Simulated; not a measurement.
**The cluster C₃Ge₂: reading failed and doubtful runs**

Aim: try 1 input for the cluster C₃Ge₂ as typed, read how each ends, and find what has to change.

Computed with an electronic-structure code, Gaussian basis. Level: the settings change from run to run.

3 further runs of the same task are left out: 3 set aside as unsound or not needed. Runs told in other sessions of the task aren't counted.

## (1) The geometry

The structure was relaxed beforehand with PBE-D4/def2-SVP.

5 atoms, charge 0, spin multiplicity 1.

Atoms are counted from 1 here; the program's logs count them from 0.

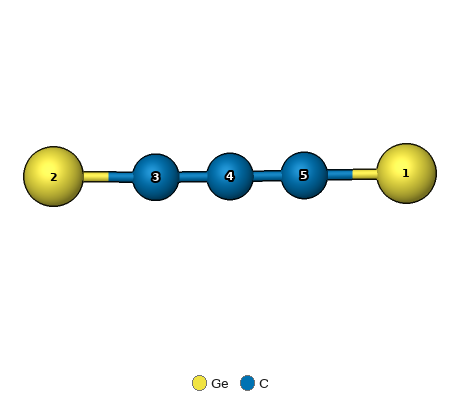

The geometry (germanium yellow, carbon blue); atoms are numbered from 1 in the order of the file.

## (2) Input 1

File in.yaml:

```yaml
crystal:
  periodic: [false, false, false]
  atoms:
    - {symbol: Ge, position_ang: [-1.635956, -2.408109, 1.050294]}
    - {symbol: Ge, position_ang: [1.637284, 2.418749, -1.023192]}
    - {symbol: C, position_ang: [0.681863, 1.015047, -0.450034]}
    - {symbol: C, position_ang: [-0.000229, -0.004288, -0.010393]}
    - {symbol: C, position_ang: [-0.682962, -1.021410, 0.433334]}
basis:
  gaussian: {orbitals: cc-pVTZ-DK, fitting: {mean_field: def2-universal-jkfit}}
hamiltonian: {xc: {name: B2PLYP}, dispersion: rvv10}
scf: {omitted_lower_state_checks: [starts]}
output: {forces: true}
```

The run is started by

```bash
$ dft run in.yaml --threads 4 --pin off --events-out ev --progress --plain --max-ram 4787MiB
```

The program printed:

```text
Error: invalid value for `hamiltonian.dispersion`: this functional's text states its nonlocal part
```

Wall time 0.05 s (4 threads of Arm Neoverse V2, shared host).

**Diagnosis.** The program refused the input. The dispersion term doesn't go with the functional. Cure: leave the dispersion key out, or pick one that has parameters for this functional.

## (3) How the tries ended

```tsv
input	level	ended	cause	time
1	B2PLYP/cc-pVTZ-DK	refused	the dispersion term doesn't go with the functional	0.05 s
```

1 refused. A refusal costs next to no computing time.
